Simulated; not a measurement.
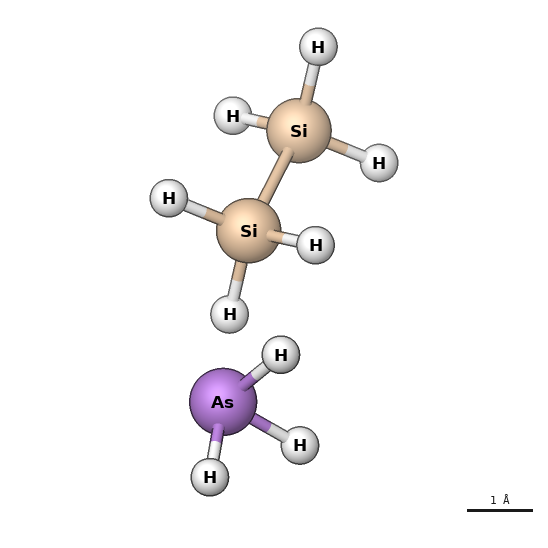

Source: calculation with the program.

A ball-and-stick model of a molecule.

Description:

It has 12 atoms: 1 arsenic, 9 hydrogen and 2 silicon (AsH9Si2). Judged by distances it falls into 2 fragments: Si2H6, AsH3. Coordination: 2 Si tetrahedral; 1 As trigonal pyramidal.

A run of the PBE0-D4/def2-TZVP calculation behind this (12 atoms in its input) took 75 s on 8 threads of Arm Neoverse V1. The host was shared, and the program was a development build.
